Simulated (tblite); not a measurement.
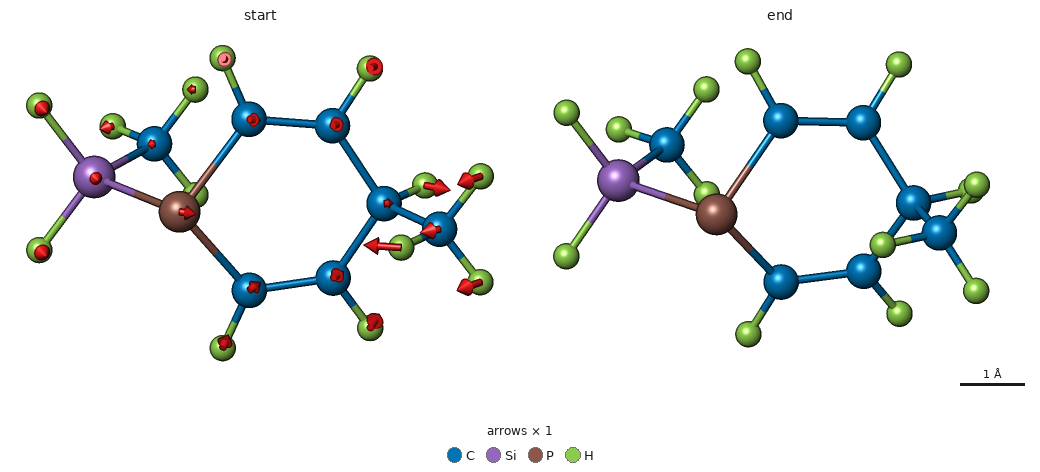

The structure of C₇H₁₃PSi before (left) and after (right) a relaxation, at one scale. The red arrows give the displacements, at their true length.

The picture is a ball-and-stick view, seen at a tilt.

These are results of tblite 0.8.0, GFN2-xTB geometry optimisation, gas phase, not measurements. 

**What changed between the two?**

After 93 geometry steps the energy has fallen by 0.258 eV. The largest move after the best rigid fit is that of an H atom, 0.62 Å. By element the largest moves are H 0.62 Å, C 0.38 Å, P 0.29 Å, Si 0.23 Å. Near-neighbour distances that change, for instance: C–Si 1.846 → 1.905 Å, C–P 1.849 → 1.804 Å, P–Si 2.214 → 2.255 Å, H–Si 1.503 → 1.468 Å. Among the angles between lasting bonds that change: C–C–C 129.0° → 123.8°, C–P–C 101.9° → 96.9°, C–C–C 128.4° → 123.7°. Among other motions, torsion angles change about C–C by about 25°, C–C by about 25°.

Timing: the GFN2-xTB geometry optimisation behind this (22 atoms in its input) took 1.1 s (wall time) on one thread of Arm Neoverse V1, with a peak memory of 0.18 GiB. The host was shared with other jobs, which can slow a run.
